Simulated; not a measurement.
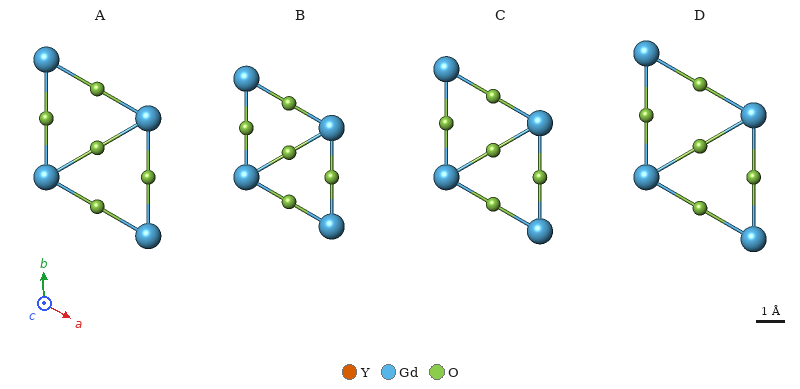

4 geometries from one relaxation of solid GdYO$_{3}$ (a generated structure, set up in P6/mmm) (coarse preliminary run), in shuffled order. Style: ball-and-stick. Shown: the cell of the calculation, along the c axis.

Computed with an electronic-structure code, DFT PBE, scalar-relativistic, plane waves, PAW. Settings: plane-wave cutoff 420 eV; k-point mesh 6 × 6 × 4; occupations gaussian; smearing width 0.1 eV; collinear spin; cell and atoms relaxed; force threshold 0.04 eV/Å; at most 70 steps.

### Put them in the order of the run, from the start to the converged end.

B, C, A, D. They are steps 0, 2, 4, 9, at +2807 meV per atom, +870 meV per atom, +242 meV per atom relative to the last. No atom moves by more than 0.005 Å relative to the cell. The drawn cell changes as follows: a = b 3.571 → 4.490 Å (+25.7 %), c 7.255 → 7.035 Å (−3.0 %); the volume changes by +53.3 %. Some distances before and after: Y–Y 3.571 → 4.490 Å, Gd–Gd 3.571 → 4.490 Å, O–O 1.785 → 2.245 Å, Gd–O 1.785 → 2.245 Å. The space group stays P6/mmm (No. 191). Over 7 accepted moves (9 points after the start) the energy falls by 2807 meV per atom. All forces vanish by symmetry, so only the cell relaxes. Pressure: 100.21 GPa at the start and −0.09 GPa at the end. At 2 points the geometry stayed and the basis and grid were re-selected for the new cell (energy shift of 168 meV per atom at most each time). The run may lie on a higher electronic state than the lowest, so the end point isn't shown to be the ground-state structure. Cost: 2.6 min on 1 thread of AMD EPYC (Zen 3), with other jobs on the host, peak memory 0.53 GiB.
